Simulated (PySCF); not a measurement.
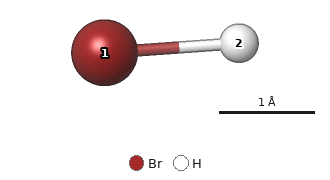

The structure as given in the input (ball-and-stick view, seen at a tilt; atoms are numbered from 1 in the order of the input). Bond lengths as drawn: Br–H 1.43 Å.

# Geometry relaxation, with input and output: HBr

- system: HBr
- method: RKS PBE0-D4/def2-TZVP, density fitting (PySCF 2.14.0)

### What the program printed
```
relax step 1: E = -70054.578158 eV, largest force component 0.1742 eV/A
relax step 2: E = -70054.579116 eV, largest force component 0.1004 eV/A
relax step 3: E = -70054.579554 eV, largest force component 0.0026 eV/A
```

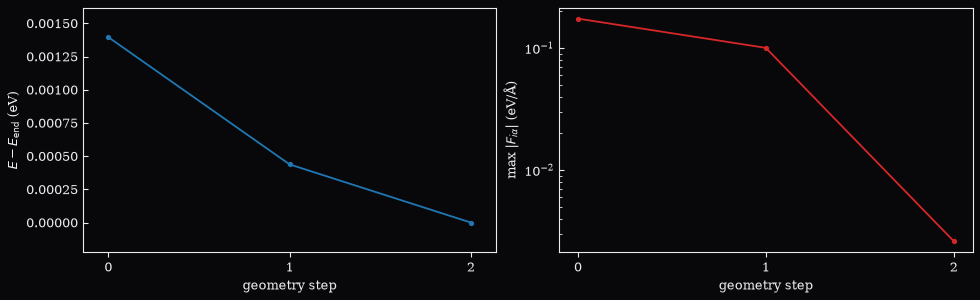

Progress of the relaxation, step by step (the first geometry is step 0 here and step 1 in the log). The largest moves after the best rigid fit, 0.005 Å, are those of Br1 and H2. By element the largest moves are H 0.005 Å, Br 0.005 Å. Among the contacts that change: Br1–H2 1.431 → 1.421 Å. After 2 geometry steps the energy has fallen by 0.001 eV. Largest force component: 0.17 eV/Å at the start, 0.0026 eV/Å at the end. (Atoms are counted from 1 in the order of the input.)

```
Total energy -70054.579554 eV, <S^2> 0.0000
```

### Trajectory as extended XYZ (Å, eV, eV/Å), 3 frames, from step=1 to step=3
```
2
Properties=species:S:1:pos:R:3:forces:R:3 step=1 energy=-70054.57816
Br    2.2921    0.9331   -0.4822   -0.1558  -0.1742   0.1249
H     1.4505   -0.0075    0.1924    0.1559   0.1742  -0.1249
2
Properties=species:S:1:pos:R:3:forces:R:3 step=2 energy=-70054.57912
Br    2.2875    0.9278   -0.4782    0.0898   0.1004  -0.0719
H     1.4554   -0.0020    0.1886   -0.0898  -0.1003   0.0720
2
Properties=species:S:1:pos:R:3:forces:R:3 step=3 energy=-70054.57955
Br    2.2893    0.9298   -0.4796   -0.0023  -0.0026   0.0019
H     1.4538   -0.0039    0.1900    0.0023   0.0026  -0.0019
```

This output came from the following input.

### The input
```python
import json, numpy as np
from pyscf import gto, scf, dft, mp, cc
EV, BOHR = 27.211386245988, 0.529177210903
mol = gto.M(atom="""
Br 2.292085 0.933058 -0.482151
H 1.450534 -0.007463 0.192376
""", basis="def2-tzvp", charge=0, spin=0, max_memory=7225, verbose=0)
def mean_field(mol, dm=None):
    mf = dft.RKS(mol, xc="pbe0").density_fit()
    mf.conv_tol = 1e-9; mf.grids.level = 4
    mf.kernel(dm0=dm)
    if not mf.converged: mf = mf.newton().run(mf.mo_coeff, mf.mo_occ)
    assert mf.converged
    return mf
def d4(mol):
    from pyscf.dispersion.dftd4 import DFTD4Dispersion
    real = gto.M(atom=[(mol.atom_pure_symbol(i), mol.atom_coord(i)) for i in range(2)], unit='B', charge=mol.charge, spin=None, basis='def2-svp', verbose=0)
    r = DFTD4Dispersion(real, xc="pbe0", atm=True).get_dispersion(grad=True); return r["energy"], r["gradient"]
def energy_and_gradient(mol, dm=None):
    mf = mean_field(mol, dm); e, g = d4(mol)
    return mf, (mf.e_tot + e) * EV, (mf.nuc_grad_method().kernel()[:2] + g) * EV / BOHR
out = {}
# rational-function steps on a BFGS-updated Hessian; the first Hessian (eV/A^2) comes from GFN2-xTB
H = np.load("h0.npy"); x = mol.atom_coords(unit="A").ravel(); dm = old = None; trust = 0.2; steps = []
for it in range(90):
    mol.set_geom_(x.reshape(-1, 3), unit="A"); mf, e, g = energy_and_gradient(mol, dm); g = g.ravel(); dm = mf.make_rdm1()
    print(f"relax step {it + 1}: E = {e:.6f} eV, largest force component {abs(g).max():.4f} eV/A", flush=True); steps.append([e, x.reshape(-1, 3).tolist(), (-g).reshape(-1, 3).tolist()])
    if abs(g).max() < 0.008: out['converged'] = True; break
    if old is not None:
        s, z = x - old[0], g - old[1]
        if s @ z > 1e-8: H = H + np.outer(z, z) / (s @ z) - np.outer(H @ s, H @ s) / (s @ H @ s)
        trust = max(0.03, trust / 2) if e > old[2] + 1e-4 else min(0.35, trust * 1.3)
    w, V = np.linalg.eigh(H); w = np.maximum(abs(w), 0.08); f = V.T @ g; M = np.diag(np.append(w, 0.0)); M[-1, :-1] = M[:-1, -1] = f
    dx = V @ (-f / (w - np.linalg.eigvalsh(M)[0])); big = np.linalg.norm(dx.reshape(-1, 3), axis=1).max(); dx *= min(1, trust / big)
    old = (x, g, e); x = x + dx
out.update(energy=e, forces=steps[-1][2], positions=steps[-1][1], steps=steps)
out['s2'] = mf.spin_square()[0]; out['nelec'] = mol.nelec
print(f"Total energy {out['energy']:.6f} eV, <S^2> {out['s2']:.4f}")
json.dump(out, open("out.json", "w"), default=float)
```

Run as:
```bash
OMP_NUM_THREADS=4 python run.py
```

### Summary

```json
{"quantity": "outcome", "value": "converged"}
{"quantity": "total energy", "value": "−70054.5796 eV"}
{"quantity": "largest force (length of the vector) at the end", "value": "0.004 eV/Å"}
{"quantity": "hardware", "value": "4 threads of Oxide Virtual Turin-like, 27 GiB of memory available, shared host"}
{"quantity": "wall time", "value": "3.2 s (CPU time 8.9 s)"}
{"quantity": "peak memory", "value": "0.42 GiB"}
```
